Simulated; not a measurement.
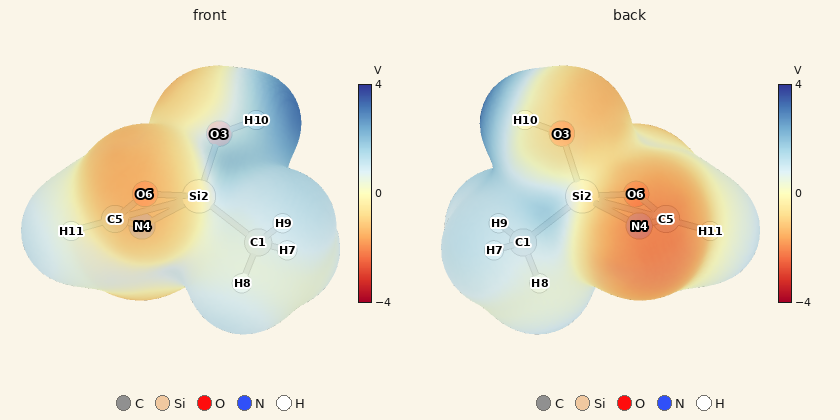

C$_{2}$H$_{5}$NO$_{2}$Si. The molecular electrostatic potential painted on the density surface at 0.002 e/bohr³, seen from the front and from behind; red is negative and blue positive.

Method: RKS r2SCANh/def2-SVP.

```xyz
11

C    -0.3433   -0.8467    1.2649
Si    0.3807    0.0613   -0.1710
O     1.9858    0.3536   -0.0151
N    -0.1502   -0.3450   -1.8063
C    -0.7470    0.7897   -1.7358
O    -0.5473    1.4943   -0.5807
H     0.1207   -1.8368    1.3812
H    -1.4217   -0.9908    1.1134
H    -0.2031   -0.2901    2.2035
H     2.3980    0.2973    0.8499
H    -1.4072    1.2560   -2.4834
```

> Describe the electrostatic potential map.

The most negative region (about −2.2 V) lies over N4, the most positive (about +3.1 V) over H10. N4 is a likely acceptor of a hydrogen bond.

The r2SCANh/def2-SVP relaxation behind this (11 atoms in its input) took 86 s of wall time on 2 threads of Arm Neoverse V1, with a peak memory of 0.29 GiB. The host was shared, so the time is rough. The program was a development build.
